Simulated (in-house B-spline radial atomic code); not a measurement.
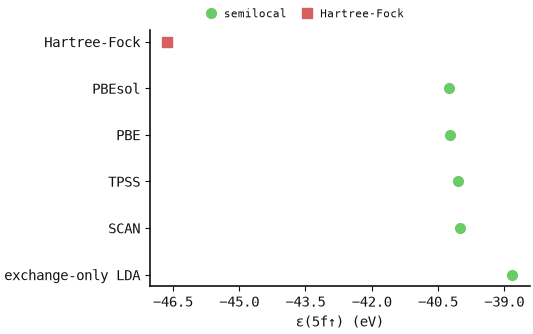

U⁴⁺ (Z = 92, 88 electrons); electrons: [Rn] 5f2 (high spin). All runs are scalar-relativistic, spin-polarised and spherical, computed with an in-house B-spline radial code (spin-free X2C). Hartree-Fock is the average over the configuration. The plot shows the eigenvalue (eV) of the 5f up orbital by 6 methods.

Question: Rank the methods.

Answer: The deepest is Hartree-Fock (−46.6) and the shallowest exchange-only LDA (−38.8), a spread of 7.82 eV. In order (eV): Hartree-Fock (−46.6), PBEsol (−40.3), PBE (−40.2), TPSS (−40.0), SCAN (−40.0), exchange-only LDA (−38.8). On the whole, exact exchange removes self-interaction and deepens occupied levels.

Run times: 6 timed runs behind this took 0.24 to 0.67 s of wall time each (median 0.41 s), on one thread (processor not recorded).
